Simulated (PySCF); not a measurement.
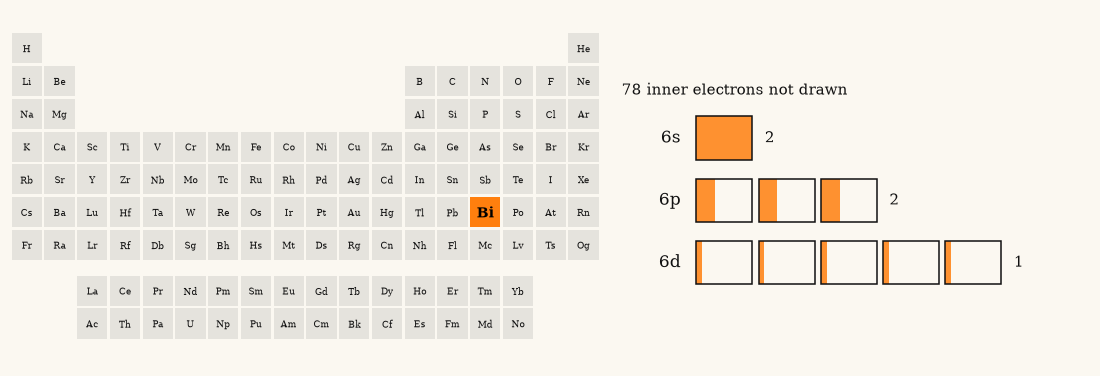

Figure 1. Left, the place of bismuth in the periodic table; right, the outer shells of the nominal configuration: a box for each of the 2l + 1 orbitals, shaded by the share of the shell that is filled, with the electron count at the right.

**Atomic calculation, with input and output: Bi**

- system: Bi, configuration 1s2 2s2 2p6 3s2 3p6 3d10 4s2 4p6 4d10 4f14 5s2 5p6 5d10 6s2 6p2 6d1, multiplicity 4.
- method: unrestricted HF, aug-cc-pVTZ-PP with ECP60, scalar-relativistic core potential (PySCF)

## Key numbers

| quantity | value |
| --- | --- |
| outcome | converged |
| total energy (valence electrons, under a core potential) | −213.334060 hartree |
| ⟨S²⟩ | 3.756 |
| ⟨L²⟩ | 8.01 |
| SCF iterations | 9 |
| hardware | 1 CPU thread, shared host |
| CPU time | 2.4 s (integrals apart) |

## Notes

The driver held the occupations shell by shell, and empty p levels lie below the filled 6d. This is not the ground configuration of the species. ⟨L²⟩ departs from that of the intended term, so the determinant mixes terms. Caveats: unstable response matrix: no polarizability.

## Input file
```python
from pyscf import gto, scf, dft, mp, cc
mol = gto.M(atom="Bi 0 0 0", charge=0, spin=3, symmetry="D2h",
            basis="aug-cc-pVTZ-PP",
            ecp="aug-cc-pVTZ-PP")
mf = scf.UHF(mol)
mf.irrep_nelec = {'Ag': (5, 4), 'B1g': (1, 1), 'B2g': (1, 1), 'B3g': (1, 1), 'B1u': (1, 1), 'B2u': (2, 1), 'B3u': (2, 1)}
mf.kernel()
```

The script is an equivalent of what the driver set up; the driver started from orbitals of its own, so the log can be shorter than this script's would be, and it computed the properties (radii, ⟨L²⟩, response) afterwards. It held the occupations shell by shell, which the script's counts by irreducible representation don't always enforce.

## The program's output (extracts)
```
damping factor = 0
level_shift factor = 0
DIIS = <class 'pyscf.scf.diis.CDIIS'>
diis_start_cycle = 1
diis_space = 10
diis_damp = 0
SCF conv_tol = 1e-09
SCF conv_tol_grad = None
number electrons alpha = 13  beta = 10
cycle= 1 E= -213.334211451839  delta_E= -0.00227  |g|= 0.0149  |ddm|= 0.145
cycle= 2 E= -213.335445652265  delta_E= -0.00123  |g|= 0.0112  |ddm|= 0.213
cycle= 3 E= -213.338946349262  delta_E= -0.0035  |g|= 0.0183  |ddm|= 0.385
cycle= 4 E= -213.334060272733  delta_E= 0.00489  |g|= 0.00115  |ddm|= 0.746
cycle= 5 E= -213.334059826196  delta_E= 4.47e-07  |g|= 0.000486  |ddm|= 0.00975
cycle= 6 E= -213.334060015723  delta_E= -1.9e-07  |g|= 0.000127  |ddm|= 0.00638
cycle= 7 E= -213.334060047949  delta_E= -3.22e-08  |g|= 4e-05  |ddm|= 0.00113
cycle= 8 E= -213.334060050451  delta_E= -2.5e-09  |g|= 4.59e-06  |ddm|= 0.00077
cycle= 9 E= -213.334060050468  delta_E= -1.75e-11  |g|= 7.5e-07  |ddm|= 6.12e-05
converged SCF energy = -213.334060050468  <S^2> = 3.7564468  2S+1 = 4.0032221
```

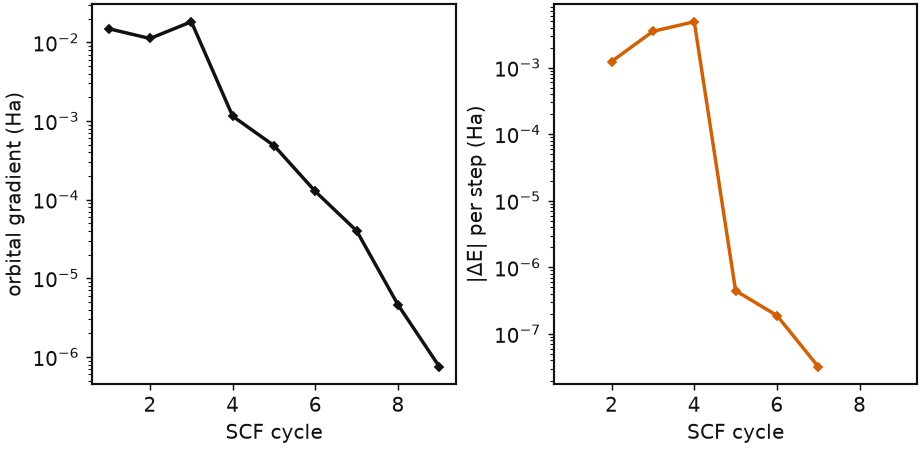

Figure 2. Convergence: orbital gradient and change of the energy from step to step (the smallest changes aren't drawn) against the SCF cycle. The residual falls almost steadily, with no more than small rises or pauses. It goes from 0.015 to 7.5×10⁻⁷ in 9 steps.

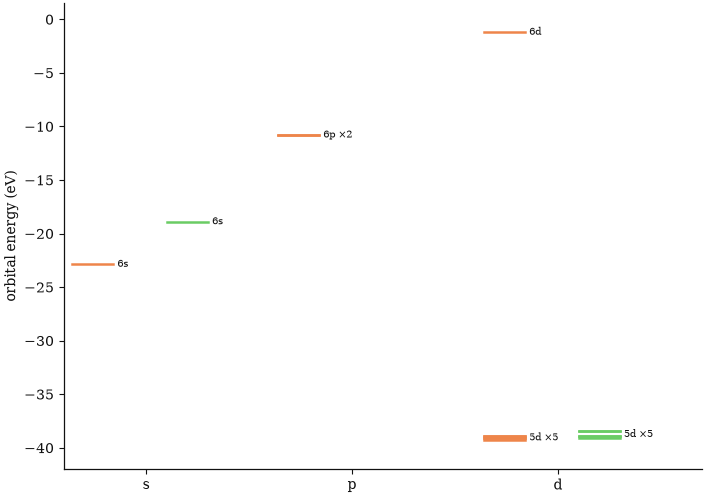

Figure 3. Orbital energies of the mean field, from the top down to −39.3 eV, by angular momentum, α spin at the left of each column and β at the right; ×n counts the orbitals under one label. Empty levels that the record names by l alone aren't drawn. The highest filled orbital is 6d α at −1.18 eV, the lowest empty one p α at −3.28 eV.

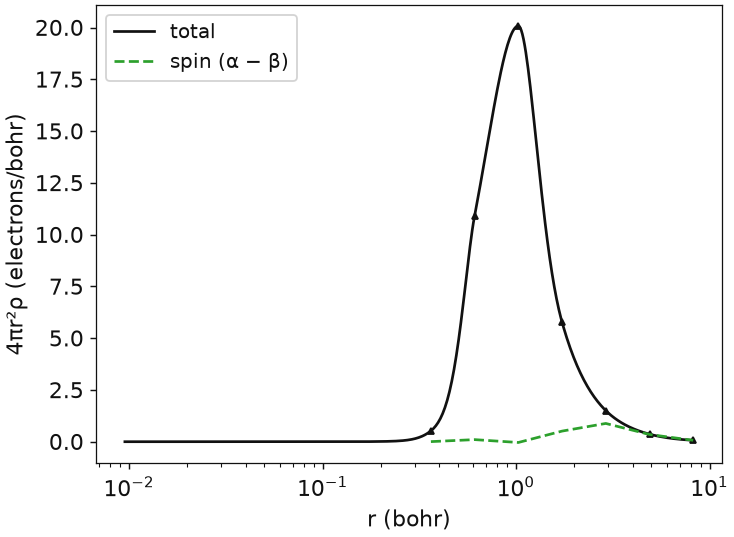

Figure 4. Spherically averaged radial density 4πr²ρ of the mean field (valence electrons alone, under a core potential) and its spin part; markers are the stored points, which are sparse, and the line is a monotone interpolation between them. The largest stored value is 20.1 electrons/bohr at r = 1.0 bohr. Root-mean-square radii of the shells: 5s 0.899, 5p 1.02, 5d 1.32, 6s 2.33, 6p 3.07, 6d 5.81 bohr.
